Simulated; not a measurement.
ClHOZn···NH3

```xyz
8

Zn   -1.2722   -0.5294    0.9507
N     1.2095    0.6714   -0.7001
O    -2.2717   -1.7092    0.0888
H     1.2061    1.1370    0.2082
Cl   -0.2995    0.8711    2.3509
H     1.1412    1.3995   -1.4073
H     2.1279    0.2448   -0.8065
H    -1.8413   -2.0853   -0.6847
```

Not at a stationary point (largest force 1.3 eV/Å).

The calculation used an electronic-structure code, RKS PBE0-D4/def2-SVP.

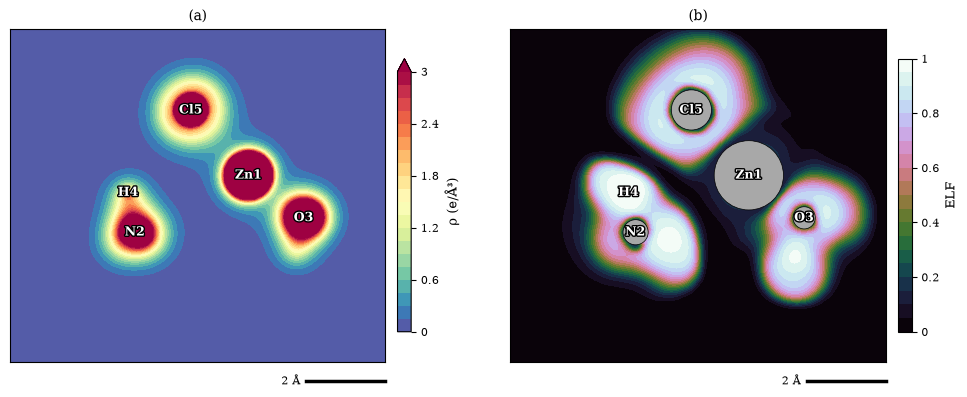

Figure 1. (a) total electron density; (b) electron localisation function on the plane of atoms O3, Zn1 and Cl5. Grey discs cover the atomic cores in the ELF map.

### Read the bonding off the picture.

The section cuts through Zn, N, O, H and Cl sites.
Zn1···N2 (3.21 Å): the density falls to about 0.05 e/Å³ on the way; the ELF dips to about 0.05 between them.
Zn–O (1.77 Å): ρ is about 0.88 e/Å³ halfway; the ELF peaks at about 0.80 in the valence shell of O, 0.6 Å from its nucleus, and is about 0.20 at the midpoint.
Zn–Cl (2.21 Å): ρ at the midpoint is about 0.56 e/Å³; the ELF peaks at about 0.80 in the valence shell of Cl, 0.8 Å from its nucleus, and is about 0.45 at the midpoint.
N–H (1.02 Å): ρ at the midpoint is about 2.8 e/Å³; the ELF climbs to about 1 towards the hydrogen, as it does in any bond to H (an ordinary covalent bond to hydrogen).
The ELF also peaks beside O3 and Cl5, away from the bonds: lone-pair regions.

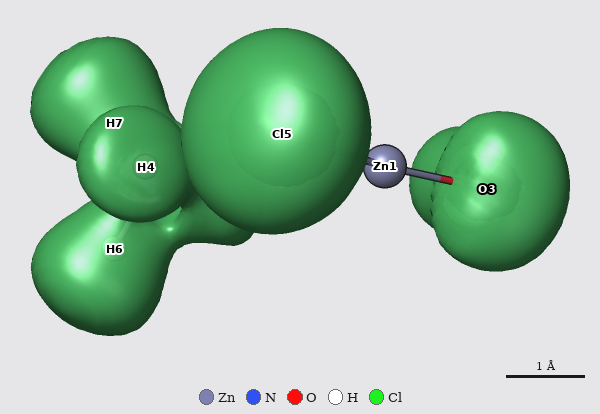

Figure 2. Isosurface of the electron localisation function at 0.75 (green), seen from one side. Only the valence region is drawn (cores and ρ < 0.01 e/Å³ removed).

### Describe the localisation domains.

The surface consists of one region wrapped around Cl (its valence shell), one joined region spread over several atoms (H, N), in which their bonds and any lone pairs are merged and one joined region spread over several atoms (H, O), in which their bonds and any lone pairs are merged.

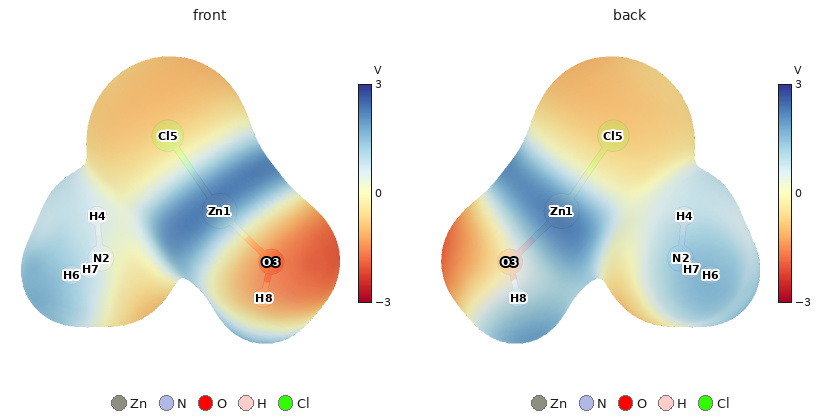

Figure 3. The electrostatic potential painted on the density surface at 0.002 e/bohr³, seen from the front and from behind; red is negative and blue positive.

### Which sites attract a positive test charge, and which a negative one?

A positive charge is drawn to the negative regions and a negative charge to the positive ones. The most negative region (about −2.0 V, or −46 kcal/mol for a unit charge) lies over O3, the most positive (about +2.3 V, or +53 kcal/mol for a unit charge) over Zn1. O3 is a likely acceptor of a hydrogen bond.

Run time: the PBE0-D4/def2-SVP relaxation behind this (8 atoms in its input) needed 29 s on 2 threads of Arm Neoverse V1, with a peak memory of 0.22 GiB. Command: `dft run input.yaml --threads 2 --pin off --max-ram 3072MiB --backend cpu --events-out ev --progress --plain --runs-dir out`. The host was shared, and the program was a development build.
